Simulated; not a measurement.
## HfS2 monolayer (1T): energy less the reference against strain, fitted and tested on a withheld row

System: HfS2 monolayer (1T), 1 Hf and 2 S in the cell. From the study “HfS2 monolayer (1T) under uniaxial strain along the armchair direction, normal to a, with the width clamped”.

Method: DFT PBE, scalar-relativistic, plane waves, PAW; PAW set soft_1. Settings shared by all rows: cutoff 420 eV, 9×9×1 k-mesh. The width is clamped, so the contraction across the strain that a free sheet shows is left out. Spin-orbit coupling is left out, which can matter for the heavy elements here. The starting cell was built on a prototype and not taken from a measurement. Only the zone centre was solved, so an instability at another wavevector cannot show here.

Energies are extrapolated to zero smearing, and E0 is that at rest; the cell is clamped and the atoms are relaxed.

Results; the value marked ? is withheld:

| strain (%) | energy less the reference (meV/atom) |
| --- | --- |
| -3 | 9.01 |
| -2 | 3.94 |
| -1 | ? |
| 0 | 0.00 |
| 1 | 0.95 |
| 2 | 3.72 |
| 3 | 8.26 |
| 4 | 14.45 |
| 5 | 22.24 |

Q: Choose a law, fit it, and give the withheld energy less the reference (strain = -1 %).

**Law.** Counted from rest, the energy starts with the square of the strain, and a cubic term holds the first anharmonic part. In symbols, E = c2 x² + c3 x³, x in %, with energy less the reference in meV/atom.

**Fit.** Least squares on 7 rows gives c2 = 0.95903 and c3 = -0.013902.

| strain (%) | computed | fit | computed − fit |
| --- | --- | --- | --- |
| -3 | 9.01 | 9.007 | 0.003 |
| -2 | 3.94 | 3.947 | -0.007 |
| 1 | 0.95 | 0.945 | 0.005 |
| 2 | 3.72 | 3.725 | -0.005 |
| 3 | 8.26 | 8.256 | 0.004 |
| 4 | 14.45 | 14.455 | -0.005 |
| 5 | 22.24 | 22.238 | 0.002 |

The cubic term is negative, so stretching costs less than compression of the same size.

**Prediction.** At strain = -1 % the law predicts 0.973 meV/atom. The computed value is 0.97 meV/atom, within one unit of its last digit of the prediction. The row lies between fitted rows, so this is an interpolation. The miss is of the size of the rounding of the printed values.

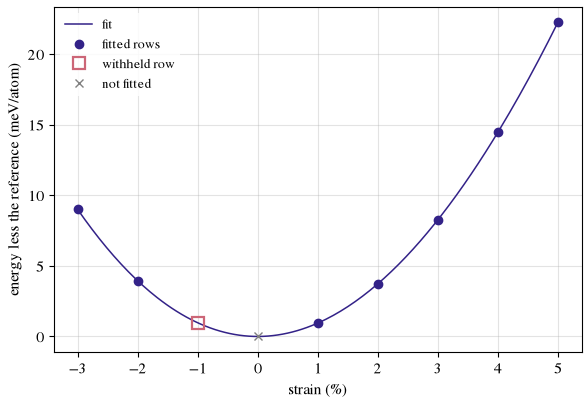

The rows, the fitted law and the withheld row.

Measured cost of this study's runs, whether or not they are used above (PBE, HfS2, 3 atoms, k-mesh 9×9×1, cutoff 420 eV), all on 4 threads of Arm Neoverse V2, shared host:

| run | runs | wall time |
| --- | --- | --- |
| cell relaxation | 2 | 6 to 7.9 s each |
| DFPT phonons | 9 | 35 to 65 s each |
| relaxation of atoms | 8 | 12 to 15 s each |

[Hosts, paths, dates, database ids (printed as entryN), source tags and the programs' standing remarks are cut or masked in the printed files.]
